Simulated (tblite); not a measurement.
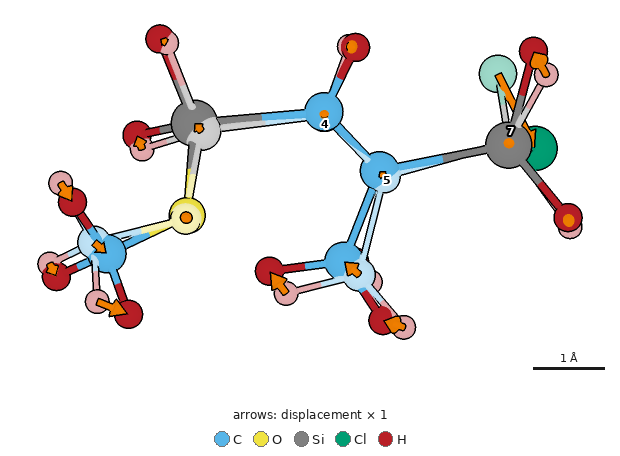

This is a relaxation of C₄H₁₁ClOSi₂. The starting structure is drawn faded, the final one solid; orange arrows show the displacements, at their true length. The two geometries are superimposed by the best rigid fit.

A ball-and-stick model, seen at a tilt.

The calculation used GFN2-xTB geometry optimisation, gas phase in tblite 0.8.0. 

> What happened in the run?

The largest move after the best rigid fit is that of the Cl atom, 1.19 Å. Largest moves by element: Cl 1.19 Å, H 0.91 Å, C 0.31 Å, O 0.18 Å, Si 0.16 Å. Near-neighbour distances that change, for instance: C–Si 1.825 → 1.879 Å, O–Si 1.658 → 1.626 Å, H–Si 1.491 → 1.464 Å, C–C 1.359 → 1.334 Å. Among the angles between lasting bonds that change: O–Si–C 113.0° → 103.9°, C–O–Si 119.3° → 127.9°, C–Si–Cl 103.1° → 108.6°. Among other motions, groups turn about C–Si by about 40°. The energy falls by 0.239 eV in 186 geometry steps. The run took 1.9 s on 1 thread of Arm Neoverse V1, with other jobs on the host.
